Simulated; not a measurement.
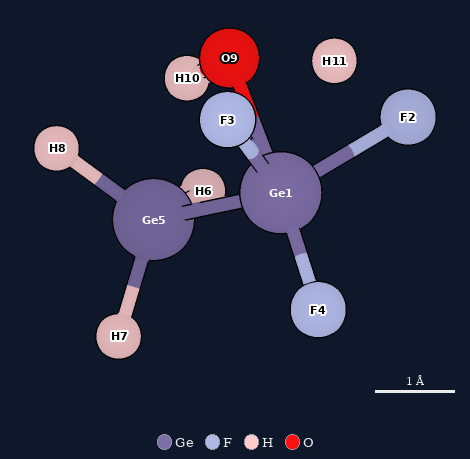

Figure 1. The starting structure (ball-and-stick view, seen at a tilt; atoms are numbered from 1 in the order of the input). Sticks mark near contacts. Bond lengths as drawn: F–Ge 1.68 to 2.03 Å, Ge–Ge 2.40 Å, Ge–H 1.55 Å, Ge–O 2.07 Å and H–O 1.01 Å.

**Ge₂H₅OF₃: geometry relaxation (part 1 of 2)**

- system: Ge₂H₅OF₃
- method: RKS PBE/def2-SVP

The input holds or restrains some coordinates. It belongs to a series of runs on one base structure; here: pulled along the bonds that form and break, towards end B. Figures and captions count atoms from 1; the log counts them from 0 in places.

## Log
```
The last accepted step is kept in [file] (removed where the run ends without a failure and the disk answers)
Engine: dft, aarch64-unknown-linux-gnu
Functional definition: PBE
  parameter kappa = 0.804
  parameter beta = 0.06672455060314922
  exchange = pbe_x(kappa = kappa, mu = beta*pi^2/3)
  correlation = pbe_c(beta = beta)
1579 factors; their error is unknown
mean field evaluation 1: about -123257.4174 eV, gradient 7.6e1 eV
mean field evaluation 2: about -123182.1425 eV, gradient 1.9e2 eV
mean field evaluation 4: about -123266.1248 eV, gradient 1.2e1 eV
mean field evaluation 8: about -123266.4190 eV, gradient 1.6e-1 eV
mean field evaluation 16: about -123266.3175 eV, gradient 2.0e-3 eV
mean field -123266.31749075 eV, -4529.9536148740 hartree, gradient 1.7e-5 eV, S^2 0.000000; 0 other end points of the search recorded, 0 dependent functions left out
the calculation of the forces begins
reference -123266.31752738 eV, -4529.9536162203 hartree; 52, 52 occupied and 93, 93 virtual orbitals, 1579 factors
relax step   1: F+E_penalty+E_count = -123266.31749075 eV  Δ(F+E_penalty+E_count) = +0.000e0 eV  max|allowed force component| = 3.449e0 eV/Å  E_restraint = 24.94187231 eV  max|allowed force component, restraints' pulls added| = 2.220e1 eV/Å  Δτ_max = 0.0000 Å  (31 SCF iters, accepted)
  distance Ge 0 - O 8 = 2.0700 Å
  distance H 10 - F 1 = 1.2235 Å
  distance Ge 0 - F 1 = 2.0300 Å
  distance H 10 - O 8 = 1.3393 Å
these checks for a lower state are left out or cut short: starts, cluster_reference, orbital_swaps, neighbouring_geometries, increment
1579 factors; their error is unknown
mean field -123266.16854293 eV, -4529.9481411427 hartree, gradient 8.4e-6 eV, S^2 0.000000; 0 other end points of the search recorded, 0 dependent functions left out
[... from here on the field's lines of each further geometry are left out, up to the last ...]
relax step   2: F+E_penalty+E_count = -123266.16854293 eV  Δ(F+E_penalty+E_count) = +1.489e-1 eV  max|allowed force component| = 2.706e0 eV/Å  E_restraint = 10.12143506 eV  max|allowed force component, restraints' pulls added| = 1.532e1 eV/Å  Δτ_max = 0.1948 Å  (36 SCF iters, accepted)
relax step   3: F+E_penalty+E_count = -123266.11237213 eV  Δ(F+E_penalty+E_count) = +5.617e-2 eV  max|allowed force component| = 2.401e0 eV/Å  E_restraint = 2.41525073 eV  max|allowed force component, restraints' pulls added| = 7.386e0 eV/Å  Δτ_max = 0.1947 Å  (35 SCF iters, accepted)
relax step   4: F+E_penalty+E_count = -123266.76448498 eV  Δ(F+E_penalty+E_count) = -6.521e-1 eV  max|allowed force component| = 2.325e0 eV/Å  E_restraint = 0.13030245 eV  max|allowed force component, restraints' pulls added| = 1.128e0 eV/Å  Δτ_max = 0.1945 Å  (33 SCF iters, accepted)
relax step   5: F+E_penalty+E_count = -123267.68680298 eV  Δ(F+E_penalty+E_count) = -9.223e-1 eV  max|allowed force component| = 1.568e0 eV/Å  E_restraint = 0.05975624 eV  max|allowed force component, restraints' pulls added| = 1.190e0 eV/Å  Δτ_max = 0.1949 Å  (33 SCF iters, accepted)
relax step   6: F+E_penalty+E_count = -123268.14054559 eV  Δ(F+E_penalty+E_count) = -4.537e-1 eV  max|allowed force component| = 1.061e0 eV/Å  E_restraint = 0.06318071 eV  max|allowed force component, restraints' pulls added| = 2.213e0 eV/Å  Δτ_max = 0.1949 Å  (32 SCF iters, accepted)
relax step   7: F+E_penalty+E_count = -123268.41110166 eV  Δ(F+E_penalty+E_count) = -2.706e-1 eV  max|allowed force component| = 8.287e-1 eV/Å  E_restraint = 0.03878258 eV  max|allowed force component, restraints' pulls added| = 1.447e0 eV/Å  Δτ_max = 0.1994 Å  (33 SCF iters, accepted)
relax step   8: F+E_penalty+E_count = -123268.57770870 eV  Δ(F+E_penalty+E_count) = -1.666e-1 eV  max|allowed force component| = 7.438e-1 eV/Å  E_restraint = 0.02222228 eV  max|allowed force component, restraints' pulls added| = 7.111e-1 eV/Å  Δτ_max = 0.2000 Å  (30 SCF iters, accepted)
relax step   9: F+E_penalty+E_count = -123268.67067122 eV  Δ(F+E_penalty+E_count) = -9.296e-2 eV  max|allowed force component| = 6.680e-1 eV/Å  E_restraint = 0.01592305 eV  max|allowed force component, restraints' pulls added| = 3.722e-1 eV/Å  Δτ_max = 0.2000 Å  (32 SCF iters, accepted)
relax step  10: F+E_penalty+E_count = -123268.73254387 eV  Δ(F+E_penalty+E_count) = -6.187e-2 eV  max|allowed force component| = 6.756e-1 eV/Å  E_restraint = 0.01610952 eV  max|allowed force component, restraints' pulls added| = 4.281e-1 eV/Å  Δτ_max = 0.1997 Å  (31 SCF iters, accepted)
relax step  11: F+E_penalty+E_count = -123268.77027076 eV  Δ(F+E_penalty+E_count) = -3.773e-2 eV  max|allowed force component| = 1.628e0 eV/Å  E_restraint = 0.06063617 eV  max|allowed force component, restraints' pulls added| = 3.331e0 eV/Å  Δτ_max = 0.1988 Å  (33 SCF iters, rejected (line search))
relax step  12: F+E_penalty+E_count = -123268.76721003 eV  Δ(F+E_penalty+E_count) = -3.467e-2 eV  max|allowed force component| = 6.818e-1 eV/Å  E_restraint = 0.01712100 eV  max|allowed force component, restraints' pulls added| = 5.048e-1 eV/Å  Δτ_max = 0.0993 Å  (29 SCF iters, accepted)
relax step  13: F+E_penalty+E_count = -123268.80521258 eV  Δ(F+E_penalty+E_count) = -3.800e-2 eV  max|allowed force component| = 6.835e-1 eV/Å  E_restraint = 0.02033882 eV  max|allowed force component, restraints' pulls added| = 1.255e0 eV/Å  Δτ_max = 0.0975 Å  (30 SCF iters, accepted)
relax step  14: F+E_penalty+E_count = -123268.85858076 eV  Δ(F+E_penalty+E_count) = -5.337e-2 eV  max|allowed force component| = 6.051e-1 eV/Å  E_restraint = 0.01702696 eV  max|allowed force component, restraints' pulls added| = 9.786e-1 eV/Å  Δτ_max = 0.1500 Å  (30 SCF iters, accepted)
relax step  15: F+E_penalty+E_count = -123268.92176376 eV  Δ(F+E_penalty+E_count) = -6.318e-2 eV  max|allowed force component| = 1.025e0 eV/Å  E_restraint = 0.03483661 eV  max|allowed force component, restraints' pulls added| = 2.374e0 eV/Å  Δτ_max = 0.1944 Å  (33 SCF iters, accepted)
relax step  16: F+E_penalty+E_count = -123268.98652697 eV  Δ(F+E_penalty+E_count) = -6.476e-2 eV  max|allowed force component| = 4.386e-1 eV/Å  E_restraint = 0.01641147 eV  max|allowed force component, restraints' pulls added| = 1.191e0 eV/Å  Δτ_max = 0.2000 Å  (28 SCF iters, accepted)
relax step  17: F+E_penalty+E_count = -123269.02035002 eV  Δ(F+E_penalty+E_count) = -3.382e-2 eV  max|allowed force component| = 4.389e-1 eV/Å  E_restraint = 0.01391098 eV  max|allowed force component, restraints' pulls added| = 9.138e-1 eV/Å  Δτ_max = 0.2000 Å  (30 SCF iters, accepted)
relax step  18: F+E_penalty+E_count = -123269.04479111 eV  Δ(F+E_penalty+E_count) = -2.444e-2 eV  max|allowed force component| = 5.759e-1 eV/Å  E_restraint = 0.00482992 eV  max|allowed force component, restraints' pulls added| = 2.120e-1 eV/Å  Δτ_max = 0.2000 Å  (33 SCF iters, accepted)
relax step  19: F+E_penalty+E_count = -123269.04785608 eV  Δ(F+E_penalty+E_count) = -3.065e-3 eV  max|allowed force component| = 4.483e-1 eV/Å  E_restraint = 0.00516238 eV  max|allowed force component, restraints' pulls added| = 2.179e-1 eV/Å  Δτ_max = 0.0516 Å  (28 SCF iters, accepted)
the calculation of the forces begins
reference -123269.04870986 eV, -4530.0539853251 hartree; 52, 52 occupied and 93, 93 virtual orbitals, 1579 factors
relax step  20: F+E_penalty+E_count = -123269.04867155 eV  Δ(F+E_penalty+E_count) = -8.155e-4 eV  max|allowed force component| = 4.381e-1 eV/Å  E_restraint = 0.00545738 eV  max|allowed force component, restraints' pulls added| = 8.795e-2 eV/Å  Δτ_max = 0.0197 Å  (26 SCF iters, accepted)
  distance Ge 0 - O 8 = 1.7819 Å
  distance H 10 - F 1 = 0.9343 Å
  distance Ge 0 - F 1 = 2.8836 Å
  distance H 10 - O 8 = 2.2082 Å
1579 factors; their error is unknown
mean field evaluation 160: about -123269.0487 eV, gradient 9.4e-2 eV
```

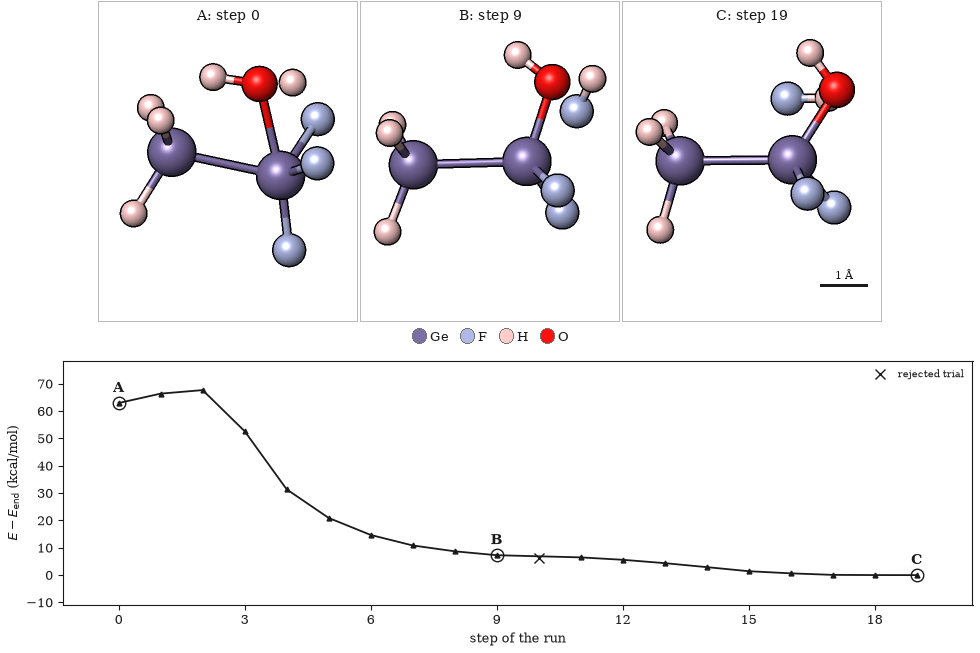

Figure 2. Frames of the restrained relaxation (ball-and-stick view, seen at a tilt) above the curves, on which the letters mark them (the first geometry is step 0 here and step 1 in the log).

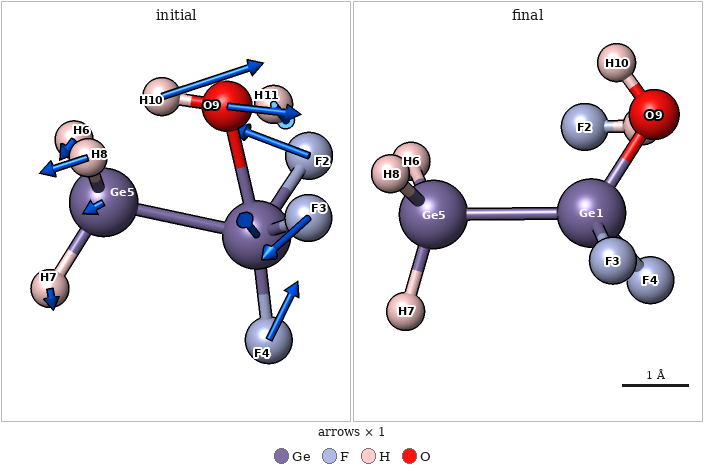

Figure 3. Before (left) and after (right) the restrained relaxation, at one scale (ball-and-stick view, seen at a tilt). The blue arrows give the displacements, at true length. Over 19 geometry steps the energy falls by 63.0 kcal/mol. The largest force component goes from 3.4 to 0.44 eV/Å. The line search rejected the trial step at point 10 (counted from 0) and went back. The atom that moves furthest after the best rigid fit is H10 (1.66 Å). By element the largest moves are H 1.66 Å, F 1.34 Å, O 1.16 Å, Ge 0.77 Å. Among the contacts that change: Ge1–F2 2.030 → 2.884 Å, F2–H11 1.223 → 0.934 Å, Ge1–O9 2.070 → 1.782 Å, Ge1–F3 1.680 → 1.755 Å. New bonds form: F2–H11 (1.22 → 0.93 Å). Bonds break: Ge1–F2 (2.03 → 2.88 Å). Among the angles that change: F4–Ge1–O9 173.4° → 101.7°, Ge5–Ge1–O9 64.4° → 122.3°, F3–Ge1–O9 75.8° → 105.6°. (Atoms are counted from 1 in the order of the input.)

```
mean field -123269.04867155 eV, -4530.0539839172 hartree, gradient 8.9e-5 eV, S^2 0.000000; 1 other end points of the search recorded, 0 dependent functions left out
the calculation of the forces begins
reference -123269.04870986 eV, -4530.0539853251 hartree; 52, 52 occupied and 93, 93 virtual orbitals, 1579 factors
Total energy: -123269.04870986 eV, -4530.0539853251 hartree
Atom 0 at     0.409163    -0.580308    -0.348009 Å, force    -0.218339     0.134386    -0.314335 eV/Å
Atom 1 at    -0.906945    -0.961022     2.189309 Å, force    -0.354622    -0.205795     0.005451 eV/Å
Atom 2 at     1.413271    -0.234625    -1.745114 Å, force    -0.001469    -0.012228     0.012410 eV/Å
Atom 3 at    -0.087605     1.014044     0.178513 Å, force    -0.001390     0.011519    -0.005191 eV/Å
Atom 4 at    -1.433314    -2.008349    -1.057358 Å, force     0.009955    -0.019161    -0.004462 eV/Å
Atom 5 at    -2.218225    -2.503146     0.174086 Å, force     0.003841     0.001455    -0.003160 eV/Å
Atom 6 at    -2.324851    -1.168576    -1.999142 Å, force     0.003057     0.009244     0.002575 eV/Å
Atom 7 at    -0.812262    -3.194434    -1.834070 Å, force    -0.008060    -0.008433     0.003859 eV/Å
Atom 8 at     1.537517    -1.053783     0.947321 Å, force     0.132269    -0.125440     0.381751 eV/Å
Atom 9 at     1.440589    -1.997364     1.182059 Å, force    -0.003301     0.058823    -0.031252 eV/Å
Atom 10 at    -0.105438    -0.497237     2.313705 Å, force     0.438059     0.155631    -0.047645 eV/Å
Dipole moment:    -0.230490    -0.665602     0.134237 e Å
```

## Trajectory as extended XYZ (Å, eV, eV/Å), 19 of the 20 frames kept, from step=1 to step=20
```
11
Properties=species:S:1:pos:R:3:forces:R:3 step=1 energy=-123266.31749
Ge    0.0000    0.0000    0.0000   -1.2736  -3.4492   0.6266
F     0.0000    0.0000    2.0300    0.3398  -0.0399  -1.1826
F     1.5842    0.0000   -0.5594    2.1703   1.7110  -0.8755
F    -0.7913    1.3709   -0.5594   -0.7442   2.8306  -0.2366
Ge   -1.1304   -1.9584   -0.7992   -2.3682   0.8540  -1.8501
H    -1.8281   -2.6730    0.3861   -0.0984  -0.0465  -0.0168
H    -2.1918   -1.5497   -1.8522   -0.2727  -0.2762  -0.1688
H    -0.1029   -2.9200   -1.4487   -0.0397   0.0584  -0.0370
O     0.7702   -1.8071    0.6527    0.6037  -0.7391   3.3019
H     0.1354   -2.5529    0.4061    1.6263   0.2555   1.7569
H     0.4666   -1.0946    1.7453    0.0565  -1.1586  -1.3180
11
Properties=species:S:1:pos:R:3:forces:R:3 step=2 energy=-123266.16854
Ge    0.0025   -0.1033   -0.1491   -0.4727  -1.5419   0.6363
F     0.0137   -0.0226    2.2016    0.7078  -1.6538  -1.5702
F     1.6295    0.0325   -0.5817    1.6313   1.7428  -0.7445
F    -0.7832    1.3819   -0.5532   -0.0120   1.3112   0.3571
Ge   -1.1699   -1.9637   -0.8314   -1.9866  -0.6264  -1.7244
H    -1.8306   -2.6732    0.3842   -0.0972   0.1134  -0.0871
H    -2.2059   -1.5530   -1.8634   -0.6785  -0.1606  -0.4862
H    -0.1064   -2.9178   -1.4496   -0.3309   0.0576  -0.2000
O     0.7951   -1.8150    0.5241    0.3969  -0.4489   2.7058
H     0.1493   -2.5666    0.4219    1.2173   0.1230   1.1927
H     0.4177   -0.9839    1.8979   -0.3754   1.0835  -0.0795
11
Properties=species:S:1:pos:R:3:forces:R:3 step=3 energy=-123266.11237
Ge    0.0226   -0.1912   -0.2767   -0.3270   0.3299   0.4593
F     0.0295   -0.0464    2.3354   -0.4053   0.7455  -0.3364
F     1.6622    0.0646   -0.5953    1.5293   1.7162  -0.7632
F    -0.7721    1.3822   -0.5376    0.5086   0.0114   0.5790
Ge   -1.2024   -1.9883   -0.8624   -1.9445  -1.3563  -1.7541
H    -1.8330   -2.6701    0.3828   -0.1102   0.1589  -0.0790
H    -2.2223   -1.5552   -1.8754   -0.9550  -0.1407  -0.6719
H    -0.1143   -2.9194   -1.4571   -0.4871  -0.1323  -0.3884
O     0.8077   -1.8184    0.3986    0.6009  -0.4577   2.4013
H     0.1623   -2.5678    0.4365    0.9717   0.1142   0.9210
H     0.3717   -0.8748    2.0525    0.6186  -0.9892  -0.3677
11
Properties=species:S:1:pos:R:3:forces:R:3 step=4 energy=-123266.76449
Ge    0.0843   -0.2784   -0.3729   -0.1037   0.9715   0.0085
F     0.0057   -0.0060    2.4579   -0.5390   0.9327  -0.1183
F     1.7278    0.1717   -0.6394    0.3436   0.9460  -0.5350
F    -0.7230    1.3363   -0.4803    0.5791  -0.6705   0.5450
Ge   -1.2839   -2.0505   -0.9594   -1.1278  -0.4877  -1.0940
H    -1.8518   -2.6541    0.3630   -0.0547   0.1559  -0.2139
H    -2.3212   -1.5825   -1.9450   -0.8167  -0.2192  -0.5247
H    -0.1727   -2.9580   -1.5198   -0.4014  -0.2976  -0.3684
O     0.8485   -1.7917    0.3575    0.7323  -0.7345   2.3254
H     0.2228   -2.5477    0.4994    0.6762   0.4969   0.3674
H     0.3755   -0.8239    2.2402    0.7121  -1.0935  -0.3920
11
Properties=species:S:1:pos:R:3:forces:R:3 step=5 energy=-123267.68680
Ge    0.1573   -0.3506   -0.3641    0.0354   0.6392  -0.3411
F    -0.0487    0.0295    2.4825    0.0798  -0.3216  -0.2910
F     1.7560    0.2576   -0.7266   -0.2133   0.2384  -0.3689
F    -0.6686    1.2390   -0.3844    0.3046  -0.5601   0.5261
Ge   -1.3689   -2.0483   -1.0876   -0.1157   0.0129  -0.2942
H    -1.8783   -2.6121    0.2819   -0.0531   0.1115  -0.2560
H    -2.4747   -1.6417   -2.0495   -0.3517  -0.1238  -0.2452
H    -0.2853   -3.0137   -1.6178   -0.2963  -0.2380  -0.2540
O     0.9573   -1.7505    0.4862    0.4381  -0.0885   1.5679
H     0.3453   -2.5063    0.6024    0.0903   0.1319   0.1294
H     0.4204   -0.7877    2.3782    0.0820   0.1980  -0.1731
11
Properties=species:S:1:pos:R:3:forces:R:3 step=6 energy=-123268.14055
Ge    0.2160   -0.4104   -0.3459    0.0852   0.7891  -0.7425
F    -0.1399    0.0301    2.4854    0.8839  -1.0614  -0.0733
F     1.7500    0.2804   -0.8914   -0.5730  -0.2532  -0.0840
F    -0.6355    1.1484   -0.2151    0.2439  -0.5198   0.4593
Ge   -1.3957   -2.0327   -1.1924    0.3308  -0.0762   0.0491
H    -1.9028   -2.5750    0.1873   -0.0682   0.0689  -0.2049
H    -2.5491   -1.6683   -2.1324   -0.0707   0.0304  -0.1087
H    -0.3918   -3.0945   -1.7233   -0.2787  -0.0798  -0.1744
O     1.0335   -1.7039    0.6211    0.1939   0.1111   1.0375
H     0.4231   -2.4642    0.7023    0.0208   0.0395   0.1206
H     0.5042   -0.6947    2.5057   -0.7679   0.9514  -0.2788
```

Run time: the PBE/def2-SVP relaxation behind this (11 atoms in its input) took 40 s (wall time) on 4 threads of Arm Neoverse V1, with a peak memory of 0.23 GiB. Launch command: `dft run input.yaml --threads 4 --pin off --max-ram 5120MiB --backend cpu --events-out ev --progress --plain --runs-dir out`. The host was shared, so the time is rough. The program was a development build.
